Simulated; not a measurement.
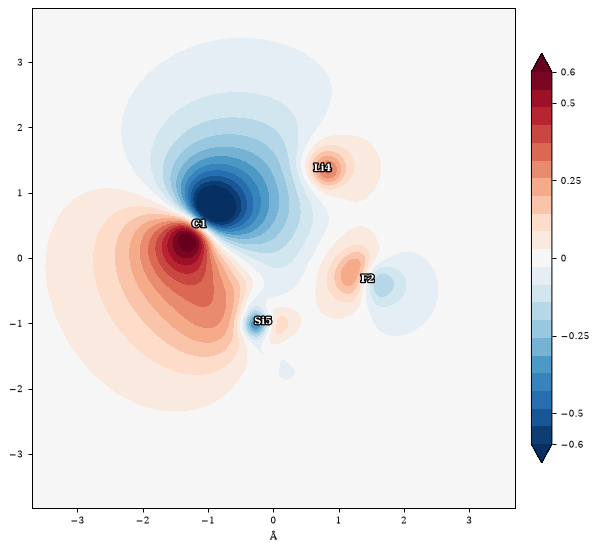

Figure. CH₃F₂LiSi. The HOMO on the plane of atoms Li4, F2 and Si5 (values in Å⁻³ᐟ²; the overall sign is arbitrary).

Geometry: B3LYP/6-31G*.

Level of theory: isolated molecule in a Gaussian basis; Kohn-Sham density functional theory, functional PBE0.

```yaml
atoms:
  - { symbol: C, position_ang: [-0.4590, -0.2156, 1.2710] }
  - { symbol: F, position_ang: [0.5639, 0.5178, -1.1325] }
  - { symbol: F, position_ang: [0.5734, -2.0105, -0.8376] }
  - { symbol: Li, position_ang: [0.5269, 1.4273, 0.4633] }
  - { symbol: Si, position_ang: [-0.3585, -0.7554, -0.4227] }
  - { symbol: H, position_ang: [0.1828, -0.7354, 1.9892] }
  - { symbol: H, position_ang: [-1.4737, -0.1148, 1.6644] }
  - { symbol: H, position_ang: [-1.5643, -0.7645, -1.2882] }
```

> Describe this orbital and give its energy.

Its weight (Hirshfeld) is mainly on C1 (about 60 %), Si5 (about 15 %) and Li4 (about 10 %). Its energy is −5.91 eV.

Timing: the run behind this (8 atoms in its input) needed 6.6 s (wall time) on 2 threads of Arm Neoverse V1. Launch command: `dft run input.yaml --threads 2 --pin off --max-ram 4350MiB --events-out events.jsonl --progress --plain --runs-dir runs`. The host was shared, so the time is rough. The program was a development build.
